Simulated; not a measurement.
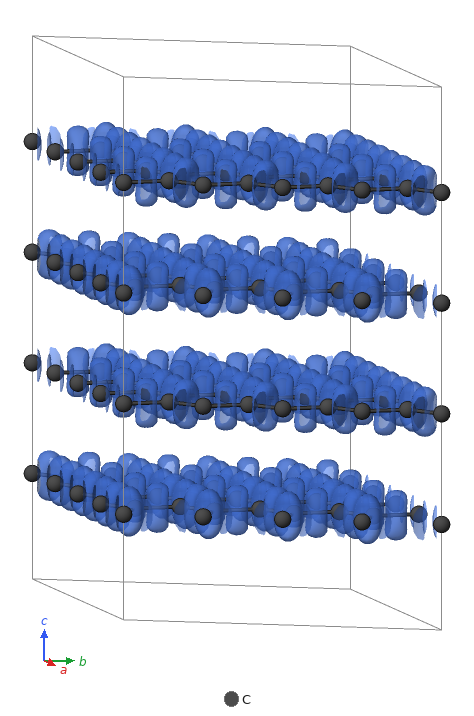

C. Isosurface of the electron localisation function at 0.75 (blue), seen slightly off an axis. Core shells and regions of very low density are left out. Sticks mark near contacts.

Level of theory: DFT PBE, scalar-relativistic, plane waves, PAW.

C, 128 atoms, a = 9.84 Å, b = 9.84 Å, c = 26.06 Å, α = 90.00°, β = 90.00°, γ = 60.00°.

**Describe the localisation domains.**

The ELF exceeds this value in 192 regions between bonded C–C atoms (shared pairs), counted in one cell of 128 atoms. Counts are for one cell; the picture repeats the cell along the surface. Profiles from the grid: C–C (1.42 Å): the ELF peaks at about 0.95 between the atoms: localised, covalent bonding.

Cost: the PBE single point behind this (128 atoms in its input) took 24 min on 16 threads of AMD EPYC 7R13 (Zen 3), with a peak memory of 36 GiB. The host was shared with other jobs. The program was a development build.
